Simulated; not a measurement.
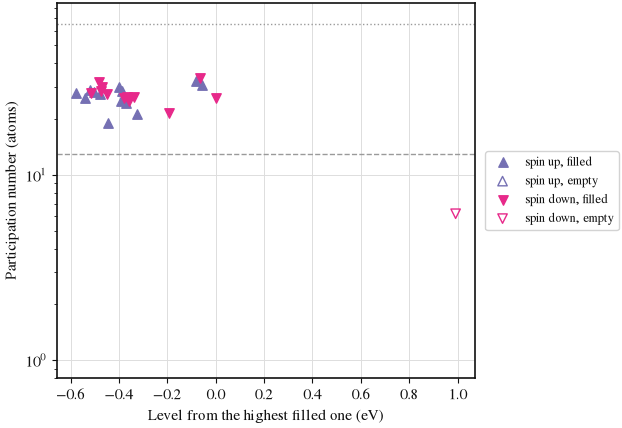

Write a caption with the findings.

Levels near the gap of a 65-atom cell against the number of atoms over which each spreads (dotted: all atoms; dashed: a fifth of them). Host MgO. System: O33Mg32 (defect cell), 65 atoms in the cell, cell charge +1 e. Computed with an electronic-structure code: DFT, HSE06, PAW, plane waves, one k point, (0.25, 0.25, 0.25), 420 eV cutoff.

1 of the 26 levels shown spreads over less than a fifth of the cell: 0.99 eV (spin down, empty, over about 6 atoms, mostly O). The lowest empty level lies 0.99 eV above the highest filled one. The cell's moment is 1.0 μB.

One k point in a finite cell, so levels carry errors of tenths of an eV.

Run time: the HSE06 single point behind this (65 atoms in its input) took 47 s (wall time) on one NVIDIA H100 GPU, with 4 threads of AMD EPYC 7R13. The host was shared with other jobs. The program was a development build.
